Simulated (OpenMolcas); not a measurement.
**doublet [CH2]+: a chain of runs**

Aim: a single-point energy (ROHF/6-31G), then a single-point energy (CASSCF(3,3)/6-31G), then a single-point energy (CASPT2(3,3)/6-31G), then a single-point energy (SC-NEVPT2(3,3)/6-31G), then the energy (MRCI(3,3)/6-31G) of doublet [CH2]+. 

The results are computed with OpenMolcas 26.06.

1 further run of the same task is left out (set aside as unsound or not needed).

### Step 1. The system as given

[CH2]+ has 3 atoms, charge +1, and is taken as a doublet. As SMILES of the parent species, `[CH2]`. Geometry: relaxed at GFN2-xTB. That shape belongs to the parent species and isn't relaxed for this state.

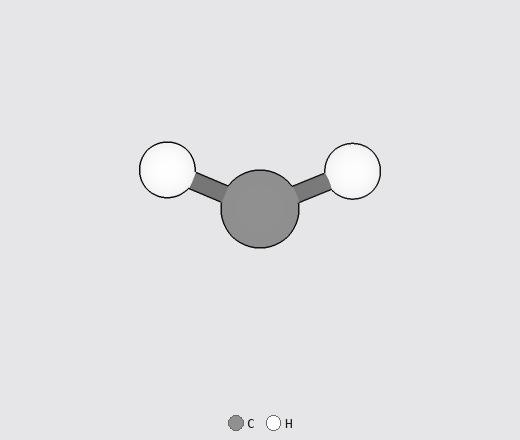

Viewed from a chosen angle; carbon grey, hydrogen white.

### Step 2. The energy at ROHF/6-31G (run 1)

Input file step1.inp:

```
&GATEWAY
 BASLIB = $CurrDir
 BASISSET
 C.6-31G....
 C1 0.161210 -0.206190 0.067950 angstrom
 End of Basis
 BASISSET
 H.6-31G....
 H2 0.548430 0.731710 0.380840 angstrom
 H3 -0.709640 -0.525520 -0.448790 angstrom
 End of Basis

&SEWARD

&SCF
 UHF
 CHARGE = 1
 SPIN = 2
 SCRAMBLE = 0.25
 PRORBITALS = 1 1

&RASSCF
 FILEORB = $Project.UnaOrb
 SPIN = 2
 NACTEL = 1 0 0
 INACTIVE = 3
 RAS2 = 1
 OUTORBITALS = Canonical
 ORBLISTING = Nothing
```

The basis set 6-31G is read from a file made from the Basis Set Exchange's data (not shown).

Run with:

```
$ export MOLCAS_MEM=1860
$ pymolcas step1.inp > step1.log
```

Output (excerpt; [...] marks lines left out):

```text
--- Start Module: gateway ---
[...]
--- Stop Module: gateway /rc=_RC_ALL_IS_WELL_ ---
[...]
      Basis functions           13
[...]
--- Start Module: scf ---
[...]
       Convergence after  18 Iterations
[...]
::    Total SCF energy                                -38.5528922179
[...]
      Total spin, S                                     0.5014242335
[...]
--- Stop Module: scf /rc=_RC_ALL_IS_WELL_ ---
--- Start Module: rasscf ---
[...]
      Number of active orbitals                  1
[...]
      Spin quantum number                      0.5
[...]
      Active orbitals                            1
[...]
      Number of CSFs                             1
[...]
      Number of root(s) required                 1
[...]
      Convergence after  6 iterations
[...]
      printout of CI-coefficients larger than  0.05 for root  1
      energy=     -38.552005
      conf/sym  1     Coeff  Weight
             1  u   1.00000 1.00000
      Natural orbitals and occupation numbers for root  1
      sym 1:   1.000000
      ************************************************************************************************************************
      *                                                    Final results                                                     *
[...]
::    RASSCF root number  1 Total energy:    -38.55200499
[...]
      Total electronic charge=    7.000000
      Total            charge=    1.000000
[...]
      Dipole Moment (debye):
      Origin of the operator (angstrom)=    0.1264   -0.1617    0.0533
                   X= -4.7023E-01               Y=  6.0147E-01               Z= -1.9821E-01           Total=  7.8878E-01
      Center of Charge (angstrom)
[...]
--- Stop Module: rasscf /rc=_RC_ALL_IS_WELL_ ---
[...]
```

It took 2.1 s on 1 thread of Arm Neoverse V2, shared host; peak memory 0.37 GiB.

### Step 3. The energy at CASSCF(3,3)/6-31G (run 2)

Input file step2.input:

```
&gateway
  baslib = $CurrDir
  basisset
  C.6-31G....
  C1 0.161210 -0.206190 0.067950 angstrom
  End of Basis
  basisset
  H.6-31G....
  H2 0.548430 0.731710 0.380840 angstrom
  H3 -0.709640 -0.525520 -0.448790 angstrom
  End of Basis

&seward

&rasscf
  fileorb = $CurrDir/step1.RasOrb
  spin = 2
  nactel = 3 0 0
  inactive = 2
  ras2 = 3
  orblisting = Nothing
```

The basis set 6-31G is read from a file made from the Basis Set Exchange's data (not shown).

Run with:

```
$ export MOLCAS_MEM=1860
$ pymolcas step2.input > step2.log
```

Output (excerpt; [...] marks lines left out):

```text
--- Start Module: gateway ---
[...]
--- Stop Module: gateway /rc=_RC_ALL_IS_WELL_ ---
--- Start Module: seward ---
[...]
      Basis functions           13
--- Stop Module: seward /rc=_RC_ALL_IS_WELL_ ---
--- Start Module: rasscf ---
[...]
      Number of active orbitals                  3
[...]
      Spin quantum number                      0.5
[...]
      Active orbitals                            3
[...]
      Number of CSFs                             8
[...]
      Number of root(s) required                 1
[...]
      Convergence after 61 iterations
[...]
      printout of CI-coefficients larger than  0.05 for root  1
      energy=     -38.568026
      conf/sym  111     Coeff  Weight
             1  2u0   0.99571 0.99144
             8  0u2   0.08332 0.00694
      Natural orbitals and occupation numbers for root  1
      sym 1:   1.984189   0.999946   0.015865
      ************************************************************************************************************************
      *                                                    Final results                                                     *
[...]
::    RASSCF root number  1 Total energy:    -38.56802556
[...]
      Total electronic charge=    7.000000
      Total            charge=    1.000000
[...]
      Dipole Moment (debye):
      Origin of the operator (angstrom)=    0.1264   -0.1617    0.0533
                   X= -4.8748E-01               Y=  5.4458E-01               Z= -2.1367E-01           Total=  7.6148E-01
      Center of Charge (angstrom)
[...]
--- Stop Module: rasscf /rc=_RC_ALL_IS_WELL_ ---
[...]
```

Run time: 2.4 s. Hardware: 1 thread of Arm Neoverse V2, shared host; peak memory 0.37 GiB.

### Step 4. A single-point energy at CASPT2(3,3)/6-31G (run 3)

Input file step3.input:

```
&GATEWAY
BASLIB = $CurrDir
BASISSET
C.6-31G....
C1 0.161210 -0.206190 0.067950 angstrom
End of Basis
BASISSET
H.6-31G....
H2 0.548430 0.731710 0.380840 angstrom
H3 -0.709640 -0.525520 -0.448790 angstrom
End of Basis
&SEWARD
&RASSCF
FILEORB = $CurrDir/step2.RasOrb
SPIN = 2
NACTEL = 3 0 0
INACTIVE = 2
RAS2 = 3
ORBLISTING = Nothing
&CASPT2
IMAGINARY = 0.1
FROZEN = 1
```

The basis set 6-31G is read from a file made from the Basis Set Exchange's data (not shown).

Run with:

```
$ export MOLCAS_MEM=1860
$ pymolcas step3.input > step3.log
```

Output (excerpt; [...] marks lines left out):

```text
--- Start Module: gateway ---
[...]
--- Stop Module: gateway /rc=_RC_ALL_IS_WELL_ ---
[...]
      Basis functions           13
[...]
--- Start Module: rasscf ---
[...]
      Number of active orbitals                  3
[...]
      Spin quantum number                      0.5
[...]
      Active orbitals                            3
[...]
      Number of CSFs                             8
[...]
      Number of root(s) required                 1
[...]
      Convergence after  4 iterations
[...]
      printout of CI-coefficients larger than  0.05 for root  1
      energy=     -38.568026
      conf/sym  111     Coeff  Weight
             1  2u0   0.99571 0.99144
             8  0u2   0.08332 0.00694
      Natural orbitals and occupation numbers for root  1
      sym 1:   1.984190   0.999946   0.015864
      ************************************************************************************************************************
      *                                                    Final results                                                     *
[...]
::    RASSCF root number  1 Total energy:    -38.56802556
[...]
      Total electronic charge=    7.000000
      Total            charge=    1.000000
[...]
      Dipole Moment (debye):
      Origin of the operator (angstrom)=    0.1264   -0.1617    0.0533
                   X= -4.8745E-01               Y=  5.4460E-01               Z= -2.1362E-01           Total=  7.6146E-01
      Center of Charge (angstrom)
[...]
--- Stop Module: rasscf /rc=_RC_ALL_IS_WELL_ ---
--- Start Module: caspt2 ---
[...]
 ###    WARNING: User changed nr of frozen orbitals.                         ###
 ###############################################################################
[...]
      E2 (Variational):          -0.0327197597
      Total energy:             -38.6007453209
[...]
      Reference weight:           0.98776
[...]
::    CASPT2 Root  1     Total energy:    -38.60074532
[...]
--- Stop Module: caspt2 /rc=_RC_ALL_IS_WELL_ ---
[...]
```

It took 1.5 s on 1 thread of Arm Neoverse V2, shared host; peak memory 0.37 GiB.

### Step 5. A single-point energy at SC-NEVPT2(3,3)/6-31G (run 4)

Input file step4.input:

```
&gateway
baslib=$CurrDir
basisset
C.6-31G....
C1 0.161210 -0.206190 0.067950 angstrom
End of Basis
basisset
H.6-31G....
H2 0.548430 0.731710 0.380840 angstrom
H3 -0.709640 -0.525520 -0.448790 angstrom
End of Basis
&seward
&rasscf
fileorb=$CurrDir/step2.RasOrb
spin=2
nactel=3 0 0
inactive=2
ras2=3
orblisting=Nothing
&caspt2
sc-nevpt2
frozen=1
```

The basis set 6-31G is read from a file made from the Basis Set Exchange's data (not shown).

Run with:

```
$ export MOLCAS_MEM=1860
$ pymolcas step4.input > step4.log
```

Output (excerpt; [...] marks lines left out):

```text
--- Start Module: gateway ---
[...]
--- Stop Module: gateway /rc=_RC_ALL_IS_WELL_ ---
[...]
      Basis functions           13
[...]
--- Start Module: rasscf ---
[...]
      Number of active orbitals                  3
[...]
      Spin quantum number                      0.5
[...]
      Active orbitals                            3
[...]
      Number of CSFs                             8
[...]
      Number of root(s) required                 1
[...]
      Convergence after  4 iterations
[...]
      printout of CI-coefficients larger than  0.05 for root  1
      energy=     -38.568026
      conf/sym  111     Coeff  Weight
             1  2u0   0.99571 0.99144
             8  0u2   0.08332 0.00694
      Natural orbitals and occupation numbers for root  1
      sym 1:   1.984190   0.999946   0.015864
      ************************************************************************************************************************
      *                                                    Final results                                                     *
[...]
::    RASSCF root number  1 Total energy:    -38.56802556
[...]
      Total electronic charge=    7.000000
      Total            charge=    1.000000
[...]
      Dipole Moment (debye):
      Origin of the operator (angstrom)=    0.1264   -0.1617    0.0533
                   X= -4.8745E-01               Y=  5.4460E-01               Z= -2.1362E-01           Total=  7.6146E-01
      Center of Charge (angstrom)
[...]
--- Stop Module: rasscf /rc=_RC_ALL_IS_WELL_ ---
--- Start Module: caspt2 ---
[...]
 ###    WARNING: User changed nr of frozen orbitals.                         ###
 ###############################################################################
[...]
      E2 (Variational):          -0.0319344595
[...]
      E2 (Variational):          -0.0316828140
      Total energy:             -38.5997083751
[...]
      Reference weight:           0.98846
[...]
::    SC-NEVPT2 Root  1     Total energy:    -38.59970838
[...]
--- Stop Module: caspt2 /rc=_RC_ALL_IS_WELL_ ---
[...]
```

Wall time 1.6 s (1 thread of Arm Neoverse V2, shared host); peak memory 0.37 GiB.

### Step 6. A single-point energy at MRCI(3,3)/6-31G (run 5)

Input file step5.input:

```
* CH2 MRCI
>>> EXPORT MOLCAS_PRINT=2

&gateway
 baslib = $CurrDir
 basisset
 C.6-31G....
 C1 0.161210 -0.206190 0.067950 angstrom
 End of Basis
 basisset
 H.6-31G....
 H2 0.548430 0.731710 0.380840 angstrom
 H3 -0.709640 -0.525520 -0.448790 angstrom
 End of Basis

&seward

&rasscf
 fileorb = $CurrDir/step2.RasOrb
 spin = 2
 nactel = 3 0 0
 inactive = 2
 ras2 = 3
 orblisting = Nothing

&motra
 lumorb
 frozen = 1

&guga
 electrons = 5
 spin = 2
 inactive = 1
 active = 3
 ciall = 1

&mrci
 sdci
```

The basis set 6-31G is read from a file made from the Basis Set Exchange's data (not shown).

Run with:

```
$ export MOLCAS_MEM=1860
$ pymolcas step5.input > step5.log
```

Output (excerpt; [...] marks lines left out):

```text
--- Start Module: gateway ---
[...]
--- Stop Module: gateway /rc=_RC_ALL_IS_WELL_ ---
[...]
      Basis functions           13
[...]
      Number of active orbitals                  3
[...]
      Spin quantum number                      0.5
[...]
      Active orbitals                            3
[...]
      Number of CSFs                             8
[...]
      Number of root(s) required                 1
[...]
      Convergence after  4 iterations
[...]
      printout of CI-coefficients larger than  0.05 for root  1
      energy=     -38.568026
      conf/sym  111     Coeff  Weight
             1  2u0   0.99571 0.99144
             8  0u2   0.08332 0.00694
      Natural orbitals and occupation numbers for root  1
      sym 1:   1.984190   0.999946   0.015864
      ************************************************************************************************************************
      *                                                    Final results                                                     *
[...]
::    RASSCF root number  1 Total energy:    -38.56802556
[...]
      Dipole Moment (debye):
      Origin of the operator (angstrom)=    0.1264   -0.1617    0.0533
                   X= -4.8745E-01               Y=  5.4460E-01               Z= -2.1362E-01           Total=  7.6146E-01
      Center of Charge (angstrom)
[...]
      *** WARNING: Default frozen orbitals is overwritten by user input.
      *** Default values:   1
[...]
--- Start Module: guga ---
[...]
--- Stop Module: guga /rc=_RC_ALL_IS_WELL_ ---
--- Start Module: mrci ---
[...]
       (But an ACPF correction will be computed)
       USE THE DEFAULT ACPF G-VALUE GFAC=  0.40000000000000002
[...]
                      CI ENERGY:   -38.61153739
[...]
                ACPF CORRECTION:    -0.00062462
[...]
      Total electronic charge=    7.000000
      Total            charge=    1.000000
[...]
     ACPF CORRECTION:     -0.00062462
[...]
  CI State   1     Total energy:    -38.61153739     QDav:     -0.00105109     QACPF:     -0.00062462
[...]
--- Stop Module: mrci /rc=_RC_ALL_IS_WELL_ ---
[...]
```

Wall time 1.6 s (1 thread of Arm Neoverse V2, shared host); peak memory 0.37 GiB.

### Step 7. Outcome

| quantity | value |
| --- | --- |
| run 1, ROHF/6-31G: total energy | -38.55200 Eh |
| run 2, CASSCF(3,3)/6-31G | no result (a known fault or a wrong state: its values are left out) |
| run 3, CASPT2(3,3)/6-31G | no result (a known fault or a wrong state: its values are left out) |
| run 4, SC-NEVPT2(3,3)/6-31G | no result (a known fault or a wrong state: its values are left out) |
| run 5, MRCI(3,3)/6-31G | no result (a known fault or a wrong state: its values are left out) |

4 of the 5 runs ended normally but are set aside, since settings or state are in doubt.
